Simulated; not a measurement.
# CsBiSe3 (model cell, started as cubic perovskite with Bi in the octahedra): phonon inputs changed

Wanted: the effect of changed and faulty phonon settings on CsBiSe3 (model cell, started as cubic perovskite with Bi in the octahedra).

Calculated with an electronic-structure code; DFT PBE, scalar-relativistic, plane waves, PAW; PAW set soft_1.

The structure was built from a prototype and need not be the compound's stable phase.

## 1. Starting point

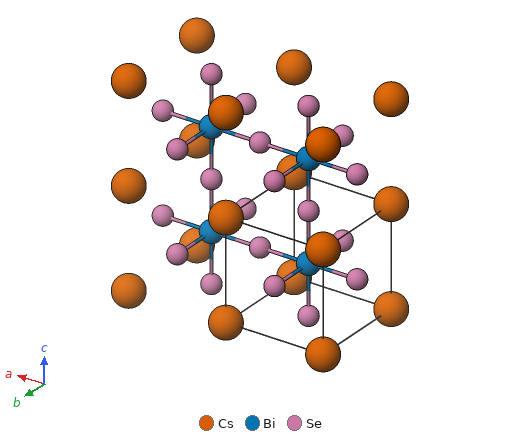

Start, viewed from a free direction; caesium orange, bismuth blue, selenium pink. 2×1×2 cells are drawn. Some periodic images of atoms are drawn too.

## 2. Linear response at the zone centre

The cell comes from relaxations at this level that are not shown. The zone centre comes first: it holds the modes that light can see, as far as symmetry allows. No field response is asked, since the mesh shows no gap.

File input.yaml:

```yaml
crystal:
  lattice:
    - [5.6457865512, 0.0, 0.0]
    - [0.0, 5.6457865512, 0.0]
    - [0.0, 0.0, 5.6457865512]
  atoms:
    - { symbol: Cs, position: [0.0, 0.0, 0.0] }
    - { symbol: Bi, position: [0.5, 0.5, 0.5] }
    - { symbol: Se, position: [0.5, 0.5, 0.0] }
    - { symbol: Se, position: [0.5, 0.0, 0.5] }
    - { symbol: Se, position: [0.0, 0.5, 0.5] }
kpoints:
  mp_grid: { grid: [6, 6, 6] }
hamiltonian:
  xc: pbe
  pseudopotentials: { kind: paw, paw: { folder: soft_1 } }
scf:
  occupations: { method: methfessel_paxton, width: 0.2 }
output:
  eigenvalues: true
phonons:
  method: dfpt
```

On the command line:

```sh
> dft run input.yaml --threads 4 --pin off --max-ram 16384MiB --backend cpu --events-out ev --progress --plain --runs-dir out
```

Numbers of over 12 decimals in the logs are rounded to 6 here.

The program printed:

```text
zone centre: on kpoints.mp_grid the ground state, and the responses unless they are solved on pairs of k-points, stand on 64 of the mesh's 216 k-points, reduced under 8 symmetry operations, with k and −k counted as one. Each operation leaves every solved displacement unchanged or reverses it
Engine: dft, aarch64-unknown-linux-gnu
Pseudopotentials: kind: paw
Pseudopotential: Cs, paw, valence charge 9, recommended cutoff 420 eV (normal), soft_1/Cs.paw
Pseudopotential: Bi, paw, valence charge 15, recommended cutoff 420 eV (normal), soft_1/Bi.paw
Pseudopotential: Se, paw, valence charge 16, recommended cutoff 420 eV (normal), soft_1/Se.paw
Functional definition: PBE
  parameter kappa = 0.804
  parameter beta = 0.066725
  exchange = pbe_x(kappa = kappa, mu = beta*pi^2/3)
  correlation = pbe_c(beta = beta)
Crystal: 5 atoms, lattice volume = 179.959 Å³
Basis set: ecut = 420 eV, 3575 PW (Γ), exchange–correlation on 80×80×80 points (8 copies of the dense FFT grid, shifted against one another)
Bands: 44, of which v1, the nominal top of the filled ones, is band 36 counted from 1 (35 counted from 0)
Symmetry: 48 space group operations
k-points: 64 of 216 (irreducible under 8 space group operations)
Non-local potential: Cs, projectors of the file, l = 0: 3, l = 1: 2, l = 2: 2, l = 3: 2
Non-local potential: Bi, projectors of the file, l = 0: 2, l = 1: 2, l = 2: 2, l = 3: 1
Non-local potential: Se, projectors of the file, l = 0: 2, l = 1: 2, l = 2: 3, l = 3: 1
PAW form: soft (Blöchl's): semilocal exchange-correlation on the pseudo side does not see the compensation charge
PAW one-centre angular grid: Cs, 194 points (default); XC on 64 Gauss nodes
PAW one-centre angular grid: Bi, 590 points (default); XC on 64 Gauss nodes
PAW one-centre angular grid: Se, 590 points (default); XC on 64 Gauss nodes
Initial density: superposition of atomic densities (chi_scale 0.1, normalization cell, long waves kept (reshape's long-wave potential 0.00 eV rms))
Initial wavefunctions: pseudopotential atomic-orbital guess
Functional: x = pbe(κ = 0.804, μ = 0.219515), c = pbe(β = 0.066725)
SCF iter   1: F=—  HF=-34480.315122 eV  |F-HF|=—  |Δ(HF+E_count)|=         —  Δρ=2.70e-2  dr2=3.22e0  ethr=3.10e-3  ⟨swp⟩=7.5  Hψ=11705  notcnv=0
preconditioner: auto → LDOS  [metal: Δε(μ)=0.108 eV  Ē_g=9.644 eV  σ=0.200 eV  W_gap=0.41  n_scr=32 (ndim 8)  ℏωp=15.2 eV  f_vac=0.041  D(μ)=5.31/eV (n_scr^D=32)  β→1.0]
SCF iter   2: F=—  HF=-34478.871458 eV  |F-HF|=—  |Δ(HF+E_count)|=    1.44e0  S|Δr|=    0.00e0  Δρ=1.10e-2  dr2=1.86e-1  ethr=3.10e-3  ⟨swp⟩=4.0  Hψ=5175  notcnv=0  defer=119
SCF iter   3: F=—  HF=-34478.840755 eV  |F-HF|=—  |Δ(HF+E_count)|=   3.07e-2  S|Δr|=    0.00e0  Δρ=1.88e-3  dr2=1.46e-2  ethr=2.58e-4  ⟨swp⟩=2.1  Hψ=5538  notcnv=0  defer=114
SCF iter   4: F=—  HF=-34478.835880 eV  |F-HF|=—  |Δ(HF+E_count)|=   4.88e-3  S|Δr|=    0.00e0  Δρ=5.87e-4  dr2=9.84e-4  ethr=2.03e-5  ⟨swp⟩=2.0  Hψ=5520  notcnv=0  defer=111
SCF iter   5: F=—  HF=-34478.835301 eV  |F-HF|=—  |Δ(HF+E_count)|=   5.79e-4  S|Δr|=    0.00e0  Δρ=1.94e-4  dr2=7.15e-5  ethr=1.37e-6  ⟨swp⟩=2.0  Hψ=5006  notcnv=0  defer=111
SCF iter   6: F=—  HF=-34478.835352 eV  |F-HF|=—  |Δ(HF+E_count)|=   5.17e-5  S|Δr|=    0.00e0  Δρ=4.87e-5  dr2=6.07e-6  ethr=9.93e-8  ⟨swp⟩=2.0  Hψ=3662  notcnv=0  defer=111
SCF iter   7: F=—  HF=-34478.835361 eV  |F-HF|=—  |Δ(HF+E_count)|=   8.90e-6  S|Δr|=    0.00e0  Δρ=1.74e-5  dr2=8.96e-7  ethr=8.43e-9  ⟨swp⟩=2.0  Hψ=3646  notcnv=0  defer=111
SCF iter   8: F=—  HF=-34478.835361 eV  |F-HF|=—  |Δ(HF+E_count)|=   6.85e-8  S|Δr|=    0.00e0  Δρ=3.59e-6  dr2=3.35e-8  ethr=1.24e-9  ⟨swp⟩=2.3  Hψ=4154  notcnv=0  defer=111
SCF iter   9: F=—  HF=-34478.835361 eV  |F-HF|=—  |Δ(HF+E_count)|=   4.52e-9  S|Δr|=    0.00e0  Δρ=4.25e-7  dr2=4.34e-10  ethr=4.65e-11  ⟨swp⟩=2.0  Hψ=3772  notcnv=0  defer=111
SCF iter  10: F=—  HF=-34478.835361 eV  |F-HF|=—  |Δ(HF+E_count)|=  2.18e-11  S|Δr|=    0.00e0  Δρ=1.20e-7  dr2=1.83e-11  ethr=1.00e-12  ⟨swp⟩=2.1  Hψ=4029  notcnv=0  defer=111
SCF iter  11: F=-34478.835361 eV  HF=-34478.835361 eV  |F-HF|=7.28e-12  |Δ(HF+E_count)|=  7.28e-12  S|Δr|=    0.00e0  Δρ=2.11e-8  dr2=5.73e-13  ethr=1.00e-12  ⟨swp⟩=14.0  Hψ=15173  notcnv=0
SCF 1 converged in 11 iterations: F = -34478.835361 eV  dr2 = 5.73e-13
  greatest PAW one-centre occupation: 1.000 electrons in one spin orbital (limit 2), on the Se atom at site 2 (counted from 0), in its partial waves of l = 2
DFPT response loops at Γ: preconditioner auto → Kerker (q_TF=auto, 2.342 Å⁻¹) (partly filled bands, converged f_vac=0.068); β = 1.00, the filter's whole step (`scf.mixing.beta` (0.50) is not read by the response loops under this deck's `scf.mixing.preconditioner`; to damp them name `kerker` or `kerker_dos`, under which they read `scf.mixing.beta`, and type it under 1.00, their step now; both keys bind the ground state too); Broyden in place of MSR1
SCF converged after 11 iterations
Stability not checked: this state was not tested for a lower state beside it, because cold or Methfessel-Paxton smearing, or corrected tetrahedra, fill the levels in a way that the test cannot read (fill_not_monotonic; see scf.lower_state_search)
Free energy (F): -34478.835361 eV
Harris-Foulkes:  -34478.835361 eV  (|F-HF|=7.28e-12)
Internal energy: -34478.842832 eV  (E = F + TS)
E sigma→0 (E₀):  -34478.837229 eV
Entropy (-TS):   0.007471 eV (1.494 meV/atom)
Fermi energy:    5.032437 eV
--- Per-component energies (eV) ---
  E_band       = -1457.286348
  E_kinetic    = 725.400531
  E_local      = -11359.784104  (includes V_loc(G=0)·N_el)
  E_nonlocal   = -630.179105
  E_hartree    = 5605.610093
  E_xc         = -584.401833
  E_vxc        = -536.938790  (∫ρ·V_xc dr)
  E_paw        = -22114.291725  (= ΣΔE_a)
  E_vpaw       = -867.004175  (= ΣTr[D̂ρ^β])
  E_aug_tail   = -0.000905  (compensation charges beyond the density's cutoff)
  E_ewald      = -6121.195783
  E_smearing   = 0.007471  (= −TS)
  E_closure    = 0.000000  (closes the sum)
  Σ components = -34478.835361   (vs F -34478.835361, Δ=0.00e0)
--- Band table (eV; the first three rows and the last of 64) ---
  k-point 0: bands = [... 32 lower, 4.6057, 4.6057, 4.8014, 4.8014, 4.8014, 9.2108, 9.8159, 9.8159, ... 4 higher]
  k-point 1: bands = [... 32 lower, 4.5338, 4.5338, 4.6855, 4.7381, 4.7381, 9.5940, 10.0325, 10.1287, ... 4 higher]
  k-point 2: bands = [... 32 lower, 4.3811, 4.3811, 4.6088, 4.6332, 4.6332, 8.5966, 10.4868, 10.6302, ... 4 higher]
  k-point 63: bands = [... 32 lower, 4.3220, 5.4516, 5.4516, 5.4516, 6.0528, 6.0528, 6.0528, 6.2749, ... 4 higher]
--- Phonons (Γ-DFPT): 4 representative perturbations + reference, on 64 of 216 k-points (Σ response iterations 13) ---
  k mesh reduced under 8 symmetry operations, with k and −k counted as one. Each operation leaves every solved displacement unchanged or reverses it
  ASR residual: 4.012e-5 → 0.000e0 eV/Å²; symmetrization residual: 2.894e-5 eV/Å²
  ASR residual per site (eV/Å²): 1.83e-5 3.23e-5 4.01e-5 4.01e-5 4.01e-5
  Γ frequencies (cm⁻¹): -47.96 -47.96 -47.96 -5.51 -5.51 -5.51 0.00 0.00 0.00 49.79 49.79 49.79 70.11 70.11 70.11
  non-analytic LO–TO correction: not included (Born effective charges unavailable; polar crystals: no LO–TO splitting at Γ)
```

Elapsed: 75 s, on 4 threads of Arm Neoverse V1, shared host; peak memory 1.9 GiB; 4.9 min of CPU time.

Numbers from this step:

| Property | Result |
| --- | --- |
| volume per atom | 35.99 Å³ |
| gap on the k-mesh | 0 eV |
| sum-rule residual before enforcement | 4.01e-5 eV/Å² |
| point group | m-3m |
| highest optical mode at the zone centre (no LO-TO term) | 70.11 cm⁻¹ |
| lowest optical zone-centre mode | -47.96 cm⁻¹ |

Patterns of degenerate modes are one choice out of their space. The modes at Γ (shares of kinetic energy by element, %) (negative means imaginary):

```csv
mode,frequency (cm⁻¹),symmetry,Cs %,Bi %,Se %
1,-48.0,T1u,3,43,54
2,-48.0,T1u,3,43,54
3,-48.0,T1u,3,43,54
4,-5.5,T2u,0,0,100
5,-5.5,T2u,0,0,100
6,-5.5,T2u,0,0,100
7,0.0,acoustic,23,36,41
8,0.0,acoustic,23,36,41
9,0.0,acoustic,23,36,41
10,49.8,T1u,74,4,22
11,49.8,T1u,74,4,22
12,49.8,T1u,74,4,22
13,70.1,T1u,0,17,82
14,70.1,T1u,0,17,82
15,70.1,T1u,0,17,82
```

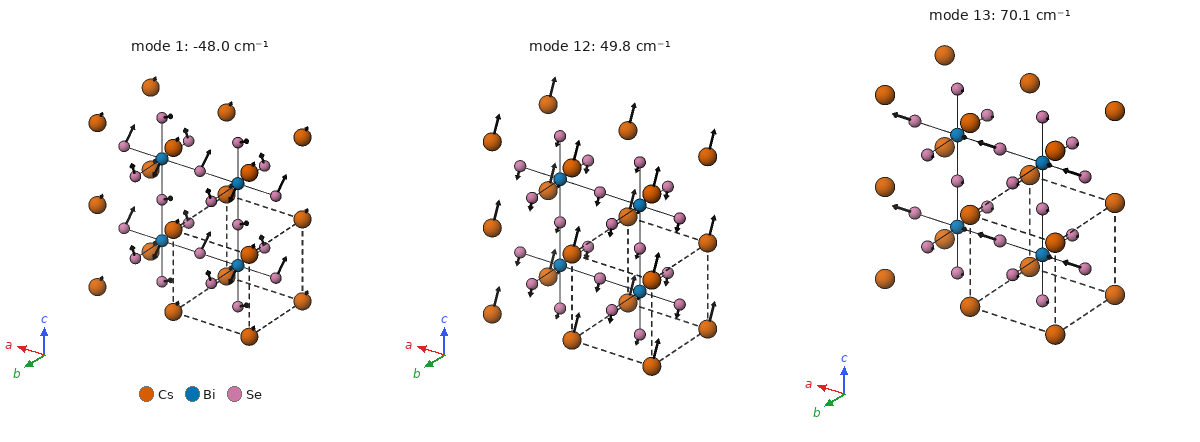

Displacement patterns of modes 1, 12 and 13 at Γ; arrows are exaggerated. 2×1×2 cells are drawn. Some periodic images of atoms are drawn too.

Before it was imposed, the acoustic sum rule was missed by 4.0e-5 eV/Å². Small misses are needed for a sound result but don't prove that mesh and cutoff are converged. The lowest optical mode is imaginary, 48.0i cm⁻¹, so the energy falls along it.

## 3. The dispersion

Stability and thermal properties need the whole zone. Linear response on a 2×2×2 q mesh gives force constants as far as a supercell of that size would.

Edit input.yaml of step 2 so:

```diff
@@ -22 +22,8 @@
   method: dfpt
+  qmesh: [2, 2, 2]
+  temperatures: { t_max: 1000, t_step: 50 }
+  qpath:
+    path:
+      - [[0.0, 0.0, 0.0], [0.0, 0.5, 0.0], [0.5, 0.5, 0.0], [0.0, 0.0, 0.0], [0.5, 0.5, 0.5], [0.0, 0.5, 0.0]]
+      - [[0.5, 0.5, 0.5], [0.5, 0.5, 0.0]]
+    npoints: 10
```

The program printed:

```text
[...]
Crystal: 5 atoms, lattice volume = 179.959 Å³
Basis set: ecut = 420 eV, 3575 PW (Γ), exchange–correlation on 80×80×80 points (8 copies of the dense FFT grid, shifted against one another)
Bands: 44, of which v1, the nominal top of the filled ones, is band 36 counted from 1 (35 counted from 0)
Symmetry: 48 space group operations
k-points: 20 of 216
[...]
SCF iter   1: F=—  HF=-34480.315058 eV  |F-HF|=—  |Δ(HF+E_count)|=         —  Δρ=2.70e-2  dr2=3.21e0  ethr=3.10e-3  ⟨swp⟩=8.2  Hψ=3745  notcnv=0
[...]
SCF iter  11: F=-34478.835361 eV  HF=-34478.835361 eV  |F-HF|=1.46e-11  |Δ(HF+E_count)|=    0.00e0  S|Δr|=    0.00e0  Δρ=2.16e-8  dr2=5.99e-13  ethr=1.00e-12  ⟨swp⟩=13.5  Hψ=4569  notcnv=0
SCF 1 converged in 11 iterations: F = -34478.835361 eV  dr2 = 5.99e-13
[...]
iter 1 solved again at ethr=9.71e-8 eV; its pass at ethr=3.10e-3 eV (dr2=6.99e-5 eV) is discarded
SCF iter   1: F=—  HF=-34478.835369 eV  |F-HF|=—  |Δ(HF+E_count)|=         —  Δρ=4.23e-7  dr2=7.83e-10  ethr=9.71e-8  ⟨swp⟩=3.1  Hψ=6117  notcnv=0
eigensolver tolerance schedule: the retry pair's looser diagonalisation over-reported the residual by 89277.62 of it (diagonalisation noise at an unbounded share of the residual, at the tolerance the schedule requests for it); recorded, not acted on — ethr = c·dr2/N_el stays at c = 1.0e-1
[...]
SCF iter   2: F=—  HF=-34478.835361 eV  |F-HF|=—  |Δ(HF+E_count)|=   7.23e-6  S|Δr|=    0.00e0  Δρ=3.69e-7  dr2=5.33e-10  ethr=1.09e-12  ⟨swp⟩=4.0  Hψ=2235  notcnv=0
[...]
SCF iter   7: F=-34478.835361 eV  HF=-34478.835361 eV  |F-HF|=7.28e-12  |Δ(HF+E_count)|=    0.00e0  S|Δr|=    0.00e0  Δρ=1.36e-8  dr2=8.15e-13  ethr=1.00e-12  ⟨swp⟩=3.9  Hψ=2053  notcnv=0
SCF 2 converged in 7 iterations: F = -34478.835361 eV  dr2 = 8.15e-13
phonons: the bands overlap, so this run is a metal and interpolates without the dipole-dipole term. If the crystal is really an insulator or semiconductor, its LO-TO splitting is missing
NSCF: frozen V_eff on 20 k-points
[...]
DFPT response loops at q = (0, 0, 0) (fractional): preconditioner auto → Kerker (q_TF=auto, 2.342 Å⁻¹) (partly filled bands, converged f_vac=0.068); β = 1.00, the filter's whole step (`scf.mixing.beta` (0.50) is not read by the response loops under this deck's `scf.mixing.preconditioner`; to damp them name `kerker` or `kerker_dos`, under which they read `scf.mixing.beta`, and type it under 1.00, their step now; both keys bind the ground state too); Broyden in place of MSR1
[...]
SCF converged after 11 iterations
[...]
Free energy (F): -34478.835361 eV
[...]
Internal energy: -34478.842832 eV  (E = F + TS)
E sigma→0 (E₀):  -34478.837229 eV
Entropy (-TS):   0.007471 eV (1.494 meV/atom)
Fermi energy:    5.032437 eV
[...]
--- Band table (eV; the first three rows and the last of 20) ---
  k-point 0: bands = [... 32 lower, 4.6057, 4.6057, 4.8014, 4.8014, 4.8014, 9.2108, 9.8159, 9.8159, ... 4 higher]
  k-point 1: bands = [... 32 lower, 4.5338, 4.5338, 4.6855, 4.7381, 4.7381, 9.5940, 10.0325, 10.1287, ... 4 higher]
  k-point 2: bands = [... 32 lower, 4.3811, 4.3811, 4.6088, 4.6332, 4.6332, 8.5966, 10.4868, 10.6302, ... 4 higher]
  k-point 19: bands = [... 32 lower, 4.3220, 5.4516, 5.4516, 5.4516, 6.0528, 6.0528, 6.0528, 6.2749, ... 4 higher]
--- Phonons (Γ-DFPT): 4 representative perturbations + reference (Σ response iterations 13) ---
  ASR residual: 4.270e-5 → 0.000e0 eV/Å²; symmetrization residual: 2.800e-5 eV/Å²
  ASR residual per site (eV/Å²): 2.14e-5 3.27e-5 4.27e-5 4.27e-5 4.27e-5
[...]
--- Phonons (arbitrary-q DFPT): 4 irreducible q on the 2×2×2 mesh ---
  q = [0.0000, 0.0000, 0.0000] (star 1, of the zone-centre solve; hermiticity 4.90e-5, symmetrization 5.36e-11): -47.96 -47.96 -47.96 -5.51 -5.51 -5.51 -0.00 0.00 0.00 49.79 49.79 49.79 70.11 70.11 70.11
  q = [0.0000, 0.0000, -0.5000] (star 3, 9 solved perturbations in 504 linear systems a pass and spin channel, the states on 64 of 216 k-point pairs; hermiticity 1.38e-5, symmetrization 1.53e-11): -55.88 -53.10 -42.42 -42.42 -38.09 -38.09 25.26 25.26 42.53 43.98 43.98 74.79 74.79 88.22 141.64
[...]
sum rule: each row above includes the acoustic sum rule's correction from the zone centre's row sums; it moved no ω² by more than (0.38 cm⁻¹)²
  mesh force constants: q→R imaginary residual 3.31e-18; ASR residual 4.270e-5 → 0.000e0 eV/Å²; symmetrization residual 2.665e-15 eV/Å²
  interpolated dispersion: 62 rows × 15 modes
  density of states and harmonic sums: on the 12×12×12 q-mesh, interpolated from the force constants of a 2×2×2 supercell (no non-analytic term)
  largest difference from the sums on the solved wave vectors: F 1.37e-1 eV, S 1.53e-4 and C_V 2.39e-5 eV/K
  zero-point energy: 0.039280 eV/cell   skipped modes (ω ≤ 0): 480, of them read as no rigid motion or as one in doubt: 477 (5.813e0 modes/cell left out, lowest -58.64 cm⁻¹)   left out of the sums: 3.88e-1 of the cell's modes: C_V's classical limit lies that fraction below 3 k_B per atom; for a crystal, a wire or a layer, F and S can be off by more, and a phonons.interpolated_qmesh denser along its periods is the remedy for the sampling
```

Elapsed: 6.1 min, on 4 threads; peak memory 1.7 GiB; 24 min of CPU time.

This step gave:

```
sum-rule residual before enforcement                    : 4.27e-5 eV/Å²
lowest frequency on the path                            : -58.64 cm⁻¹
highest frequency on the path or at a solved wavevector : 145.9 cm⁻¹
lowest mode on the q mesh (acoustic modes at Γ apart)   : -58.64 cm⁻¹
```

Frequencies (cm⁻¹) solved at each irreducible wavevector; negative means imaginary. Frequencies by wavevector, by row:

```csv
q in reciprocal lattice units,star,mode 1,mode 2,mode 3,mode 4,mode 13,mode 14,mode 15
0 0 0,1,-48,-48,-48,-5.5,70.1,70.1,70.1
0 0 -0.5,3,-55.9,-53.1,-42.4,-42.4,74.8,88.2,141.6
0 -0.5 -0.5,3,-58.6,-58.6,-38.9,-38.9,87,132.7,145.7
-0.5 -0.5 -0.5,1,-48.8,-48.8,-48.8,21,135.1,135.1,145.9
```

Symmetry leaves 4 wavevectors to solve. The lowest mode among them, the acoustic zeros apart, lies at q = (0, -0.5, -0.5) and is imaginary, 58.6i cm⁻¹, so the energy falls along it.

(Part 1 of 2 ends here.)

[Logs are printed without paths, hosts, clocks, repeated set-up lines and the standing remarks that a program may print on its own settings, such as how far it seeks lower states.]

[Hosts, paths, dates, database ids (printed as entryN), source tags and the programs' standing remarks are cut or masked in the printed files.]
